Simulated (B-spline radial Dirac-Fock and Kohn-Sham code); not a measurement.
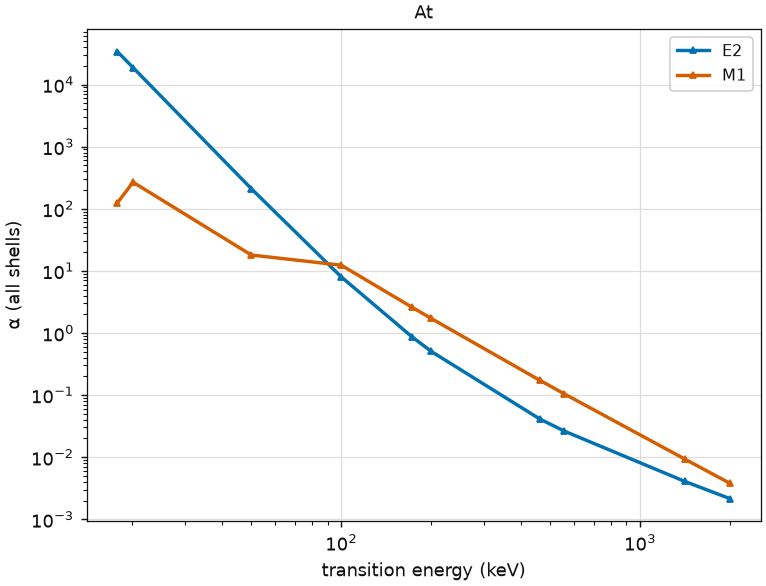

Total internal conversion coefficients against transition energy, at the marked points and joined by straight lines (also across edges). The total sums all shells and leaves out internal pair formation. It refers to astatine (Z = 85). The calculation used a Dirac–Hartree–Slater potential of the neutral atom, no hole, surface-current nucleus (a B-spline radial code).

E2 goes from 34000 at 17.8 keV to 0.00214 at 2000 keV; M1 goes from 124 at 17.8 keV to 0.00378 at 2000 keV.
